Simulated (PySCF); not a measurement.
**[closo-1-(OMe)B7H6]2- (CH₉B₇O, charge −2): what the electrons do**

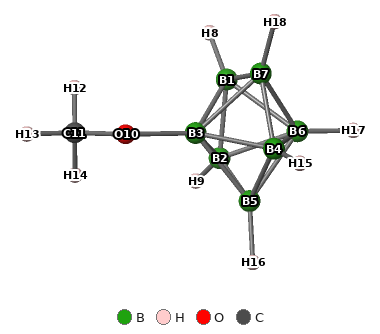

The molecule, with its atoms numbered as below. No frequency check shows the geometry to be a minimum.

Geometry (Å), atoms numbered from 1:

```
B1      -0.5819   -0.9487    1.0410
B2      -0.4755   -1.2752   -0.5635
B3       0.2083    0.2921   -0.0002
B4      -1.2755    1.2307   -0.2949
B5      -0.9208    0.0632   -1.3912
B6      -1.9585   -0.4132    0.0014
B7      -1.0855    0.5977    1.2104
H8      -0.3285   -1.7527    1.9655
H9      -0.1258   -2.3704   -1.0599
O10      1.6987    0.7874   -0.0032
C11      2.6127   -0.2195    0.0005
H12      2.5344   -0.8732    0.8939
H13      3.6444    0.2024   -0.0082
H14      2.5252   -0.8877   -0.8810
H15     -1.6578    2.3864   -0.5554
H16     -0.9734    0.1775   -2.6327
H17     -3.1455   -0.7951    0.0035
H18     -1.2919    1.1979    2.2822
```

## 1. Bonding charge

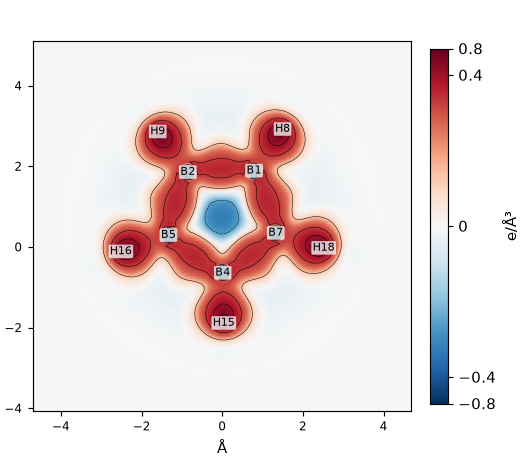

Deformation density (molecule less spherical, spin-averaged free atoms) in a plane through 10 of the atoms; colour scale in e/Å³, logarithmic beyond ±0.1; red: gain, blue: loss.

Computed with PySCF, r2SCAN/def2-SVPD, geometry: GFN2-xTB. The highest occupied orbitals have positive energy: in the gas phase this ion holds its electrons only through the finite basis.

Describe the bonding that the map shows.

Answer. The five largest and four smallest: B1–B7: +0.27 e/Å³ at the bond critical point (bond length 1.64 Å). B2–B5: +0.26 e/Å³ at the bond critical point (bond length 1.64 Å). B4–B5: +0.26 e/Å³ at the bond critical point (bond length 1.64 Å). B1–B2: +0.26 e/Å³ at the bond critical point (bond length 1.64 Å). B4–B7: +0.25 e/Å³ at the bond critical point (bond length 1.64 Å). B7–H18: +0.23 e/Å³ at the bond critical point (bond length 1.25 Å). B5–H16: +0.23 e/Å³ at the bond critical point (bond length 1.25 Å). B1–H8: +0.22 e/Å³ at the bond critical point (bond length 1.25 Å). B2–H9: +0.22 e/Å³ at the bond critical point (bond length 1.25 Å). In all, 4.3 electrons gather in the regions of gain relative to the promolecule of neutral atoms (this includes the anion's extra charge).

Where do the Hirshfeld charges lie?

Answer. The highest Hirshfeld charge is on B3 (+0.04 e), the lowest on O10 (−0.26 e).

## 2. Bond critical points

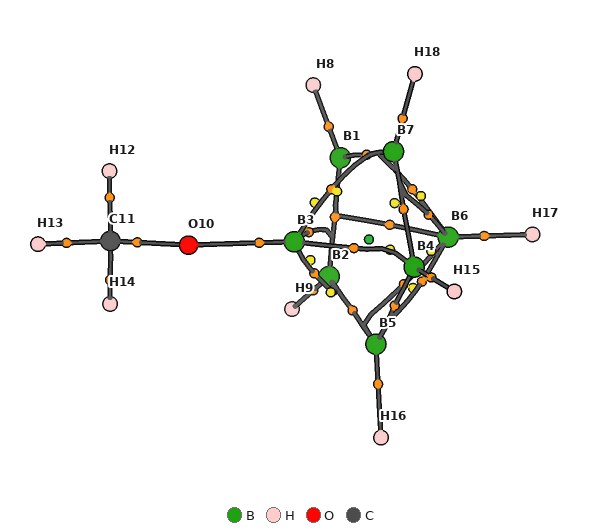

Molecular graph of the electron density (QTAIM): bond paths, bond critical points (orange), ring points (yellow, if any) and cage points (green); weak paths are dashed.

How many critical points of each kind are there, and does the count close?

Answer. 18 nuclei, 25 bond, 9 ring and 1 cage critical points: 18 − 25 + 9 − 1 = 1, as the Poincaré–Hopf relation requires.

Give the properties at the bond critical points.

Answer.
| bond | length (Å) | ρ (a.u.) | ∇²ρ (a.u.) | ε | H (a.u.) |
| --- | --- | --- | --- | --- | --- |
| O10–C11 | 1.360 | 0.292 | −0.47 | 0.04 | −0.452 |
| C11–H14 | 1.110 | 0.269 | −0.94 | 0.04 | −0.278 |
| C11–H12 | 1.110 | 0.269 | −0.94 | 0.04 | −0.277 |
| C11–H13 | 1.115 | 0.263 | −0.88 | 0.05 | −0.267 |
| B1–B7 | 1.635 | 0.147 | −0.21 | 0.52 | −0.099 |
| B2–B5 | 1.635 | 0.147 | −0.21 | 0.52 | −0.099 |
| B4–B5 | 1.640 | 0.146 | −0.20 | 0.55 | −0.097 |
| B1–B2 | 1.641 | 0.145 | −0.20 | 0.53 | −0.097 |
| B4–B7 | 1.644 | 0.145 | −0.20 | 0.58 | −0.095 |
| B6–H17 | 1.247 | 0.144 | −0.06 | 0.01 | −0.138 |
| B4–H15 | 1.245 | 0.141 | −0.03 | 0.23 | −0.133 |
| B7–H18 | 1.246 | 0.141 | −0.03 | 0.23 | −0.133 |
| B5–H16 | 1.248 | 0.140 | −0.03 | 0.24 | −0.132 |
| B1–H8 | 1.251 | 0.139 | −0.04 | 0.24 | −0.131 |
| B2–H9 | 1.252 | 0.139 | −0.04 | 0.24 | −0.131 |
| B3–O10 | 1.571 | 0.119 | +0.39 | 0.03 | −0.078 |
| B3–B4 | 1.780 | 0.117 | −0.07 | 39.56 | −0.060 |
| B3–B7 | 1.798 | 0.114 | −0.06 | 83.90 | −0.057 |
| B2–B3 (2 alike) | 1.800 | 0.113 | −0.06 | 67.62 | −0.056 |
| B5–B6 (2 alike) | 1.801 | 0.112 | −0.06 | 57.53 | −0.057 |
| B6–B7 (2 alike) | 1.802 | 0.112 | −0.06 | 55.07 | −0.057 |
| B1–B6 | 1.806 | 0.111 | −0.06 | 57.88 | −0.056 |

What kind of interaction is B5–B6?

Answer. Shared-shell (covalent): ρ = 0.112, ∇²ρ = −0.06, H = −0.057 a.u. Its ellipticity of 57.53 shows that the density isn't cylindrical about the bond.

## 3. Electrostatic potential

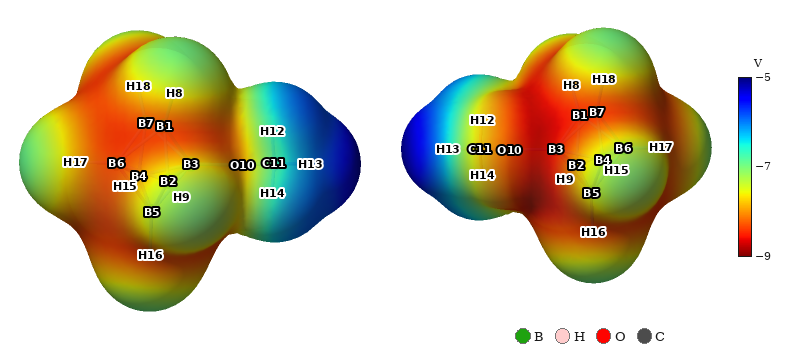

Electrostatic potential on the surface of electron density 0.001 a.u. (back view left, front view right).

Where are the extremes of the potential on the surface?

Answer. Highest: −5.15 V, 1.5 Å from H13. Further maxima include −6.92 V, 1.6 Å from H17; −6.94 V, 1.6 Å from H8. Lowest: −8.73 V, off the B3–O10 bond (2.0 to 2.2 Å from its atoms). The surface is sampled at points, so like sites can differ by a few per cent and only the strongest of them is named.

## 4. Localised orbitals

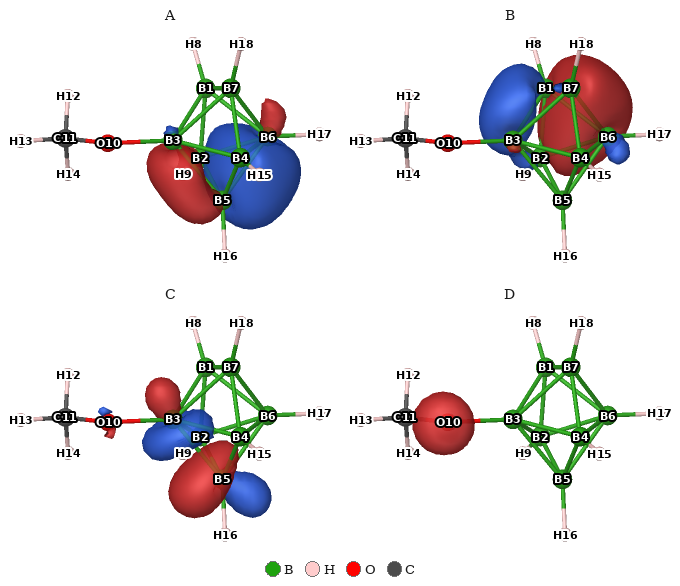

Intrinsic bond orbitals (IBO), occupied and valence-virtual; each surface holds about 70 % of the orbital's density. Energies are diagonal elements of the Fock matrix.

PySCF calculation, ωB97X/6-31G*, gas phase; geometry: GFN2-xTB. The basis has no diffuse functions, which an anion needs.

Identify each orbital.

Answer. By panel:
- A: multicentre orbital mainly over B5, B6, B2 and B3 (B5 33 %, B6 33 %, B2 18 %; −2.6 eV)
- B: multicentre orbital mainly over B1, B6, B2 and B3 and further atoms (B1 34 %, B6 32 %, B2 15 %; −2.5 eV)
- C: σ* orbital B5–B3 (B5 62 %, B3 31 %; 20.4 eV)
- D: lone pair on O10 (sp1.6-type) (O10 97 %; −7.1 eV)

Which has the smallest and which the largest spatial spread?

Answer. Smallest: D (0.76 Å); largest: C (1.36 Å).

How do all the valence pairs divide up?

Answer. 21 pairs: 11 σ bonds, 8 multicentre orbitals and 2 lone pairs.

Timing: of two timed runs behind this (inputs of 18 atoms), the shorter took 43 s of wall time and the longer 3 min, on one thread of AMD EPYC (Zen 3). The hosts were shared with other jobs, which can slow a run.
